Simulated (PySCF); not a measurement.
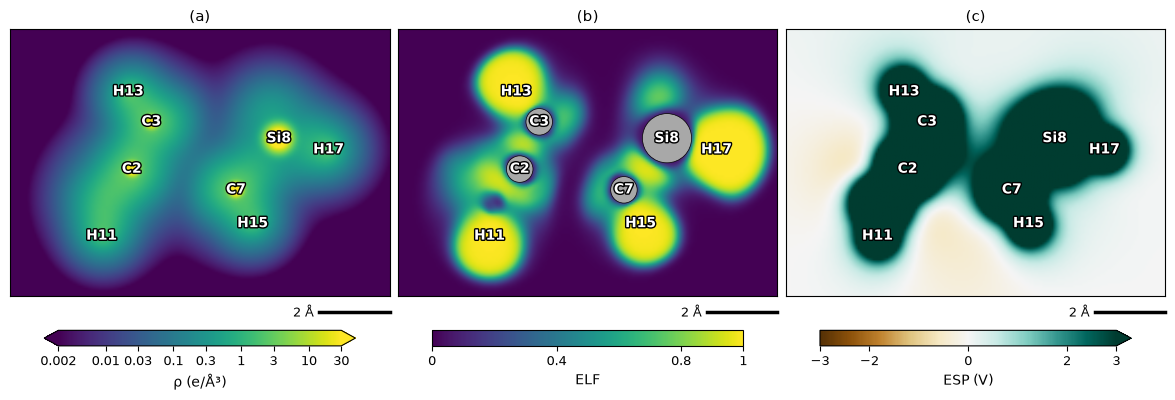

C$_{7}$H$_{11}$ClSi. (a) electron density; (b) electron localisation function; (c) electrostatic potential on the plane of atoms C7, Si8 and H17. Grey discs cover the atomic cores in the ELF map.

Geometry: GFN2-xTB.

Theory: PBE0/pcSseg-1, SCF density, gas phase, non-relativistic (PySCF).

```yaml
atoms:
  - { symbol: C, position_ang: [2.5610, -0.2041, 1.5574] }
  - { symbol: C, position_ang: [1.5215, -0.6982, 0.9376] }
  - { symbol: C, position_ang: [0.9811, -1.4853, -0.1735] }
  - { symbol: C, position_ang: [0.0629, -0.8117, 0.8356] }
  - { symbol: C, position_ang: [-0.8015, 0.3617, 0.4509] }
  - { symbol: Cl, position_ang: [-1.3027, 1.1491, 1.9989] }
  - { symbol: C, position_ang: [-0.1444, 1.3729, -0.5001] }
  - { symbol: Si, position_ang: [-1.2762, 0.8033, -1.9310] }
  - { symbol: C, position_ang: [-2.0193, -0.0551, -0.3936] }
  - { symbol: H, position_ang: [3.5673, -0.4022, 1.2231] }
  - { symbol: H, position_ang: [2.4515, 0.4177, 2.4311] }
  - { symbol: H, position_ang: [1.0412, -1.0813, -1.1741] }
  - { symbol: H, position_ang: [1.0630, -2.5629, -0.1393] }
  - { symbol: H, position_ang: [-0.4320, -1.4693, 1.5448] }
  - { symbol: H, position_ang: [-0.3472, 2.3932, -0.1815] }
  - { symbol: H, position_ang: [0.9359, 1.2666, -0.5684] }
  - { symbol: H, position_ang: [-2.0953, 1.8271, -2.5714] }
  - { symbol: H, position_ang: [-0.6565, -0.0901, -2.9097] }
  - { symbol: H, position_ang: [-2.9349, 0.4105, -0.0354] }
  - { symbol: H, position_ang: [-2.1805, -1.1309, -0.4045] }
```

**Read the bonding off the picture.**

- The section cuts through C, Si and H sites.
- C–Si (1.91 Å): ρ at the midpoint is about 0.89 e/Å³; the ELF peaks at about 0.95 between the atoms: a covalent bond.
- C–H (1.08 Å): ρ is about 2 e/Å³ halfway; the ELF climbs to about 1 towards the hydrogen, as it does in any bond to H: an ordinary covalent bond to hydrogen.
- C–C (1.46 Å): ρ at the midpoint is about 1.7 e/Å³; the ELF peaks at about 0.90 between the atoms (localised, covalent bonding).
- Si–H (1.46 Å): the density is about 0.81 e/Å³ at the midpoint; the ELF climbs to about 1 towards the hydrogen.
- Outside the dense part of the molecule the potential is most negative (−0.6 V) near C1, which lies off the plane.

Run time: the PBE0/pcSseg-1 NMR shielding run behind this (20 atoms in its input) took 1.8 min on one thread of Arm Neoverse N1, with a peak memory of 1.1 GiB. The host was shared, so the time is rough.
